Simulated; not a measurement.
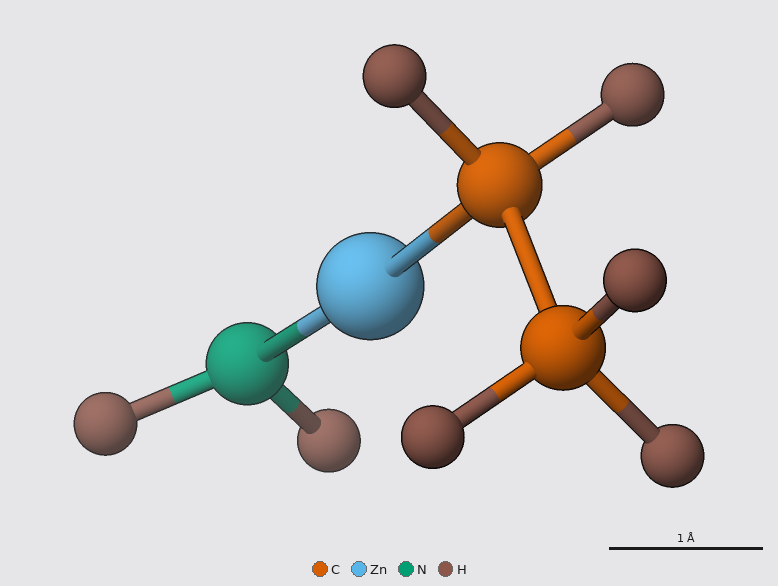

Starting geometry of the run.

Input file:

```yaml
crystal:
  periodic: [false, false, false]
  atoms:
    - {symbol: C, position_ang: [-1.162323, 1.285469, 0.540692]}
    - {symbol: C, position_ang: [-0.395164, 0.047762, 1.002205]}
    - {symbol: Zn, position_ang: [0.723665, -0.792102, -0.341565]}
    - {symbol: N, position_ang: [1.806949, -1.662718, -1.521239]}
    - {symbol: H, position_ang: [-1.838442, 1.061564, -0.288677]}
    - {symbol: H, position_ang: [-1.772536, 1.708130, 1.346275]}
    - {symbol: H, position_ang: [-0.491631, 2.077965, 0.198265]}
    - {symbol: H, position_ang: [-1.092674, -0.711462, 1.372844]}
    - {symbol: H, position_ang: [0.244474, 0.297435, 1.855918]}
    - {symbol: H, position_ang: [2.648660, -1.209843, -1.846544]}
    - {symbol: H, position_ang: [1.394423, -2.159398, -2.297473]}
basis:
  gaussian: {orbitals: def2-SVP}
hamiltonian: {xc: {name: revPBE}}
md: {timestep: 0.5 fs, n_steps: 30, ensemble: nve, temperature: 1500, initial_velocities: maxwell_boltzmann, seed: 277}
```

It was started with:

```sh
dft run in.yaml --threads 4 --pin off --events-out ev --progress --plain --max-ram 10444MiB
```

Result (its end):

```
mean field -52082.66006511 eV, -1914.0024544979 hartree, gradient 2.6e-5 eV, S^2 0.000000; 1 other end points of the search recorded, 0 dependent functions left out
the calculation of the forces begins
reference -52082.66011928 eV, -1914.0024564885 hartree; 28, 28 occupied and 80, 80 virtual orbitals, 1252 factors
md step    30: t =    15.00 fs  T =   616.6 K  F+E_penalty+E_count = -52082.66006511 eV  E_kin = 0.717314 eV  conserved = -52081.94275105 eV  (30 SCF iters)
Total energy: -52082.66011928 eV, -1914.0024564885 hartree
Atom 0 at    -1.212349     1.277130     0.576418 Å, force    -0.562350    -0.560414    -3.201020 eV/Å
Atom 1 at    -0.403395     0.004868     1.039530 Å, force    -0.551588     0.935979    -1.772671 eV/Å
Atom 2 at     0.743630    -0.765356    -0.369270 Å, force    -0.139651     0.815729     1.431772 eV/Å
Atom 3 at     1.798343    -1.757269    -1.445062 Å, force    -0.976551    -0.488070    -2.825095 eV/Å
Atom 4 at    -1.674642     1.280515    -0.665099 Å, force     1.099087    -0.313021     3.372696 eV/Å
Atom 5 at    -2.087357     1.498532     1.220591 Å, force     0.051054     0.177702    -0.002926 eV/Å
Atom 6 at    -0.499286     2.133363     0.536093 Å, force    -0.349426     0.044170     0.188656 eV/Å
Atom 7 at    -0.976177    -0.759835     1.554657 Å, force    -0.771625    -0.577110     0.102066 eV/Å
Atom 8 at     0.263005     0.376767     1.789882 Å, force     1.086294     0.364148     1.077428 eV/Å
Atom 9 at     2.631027    -1.493841    -2.045357 Å, force    -0.979551     0.076447     0.778229 eV/Å
Atom 10 at     0.954487    -1.781542    -2.182163 Å, force     2.094307    -0.475560     0.850866 eV/Å
Dipole moment:    -0.022912     0.197084    -0.129444 e Å
```

The calculation finished and met its thresholds.

Run time: a run of the calculation behind this (11 atoms in its input) took 38 s on 4 threads of Arm Neoverse V1. The host was shared with other jobs. The program was a development build.
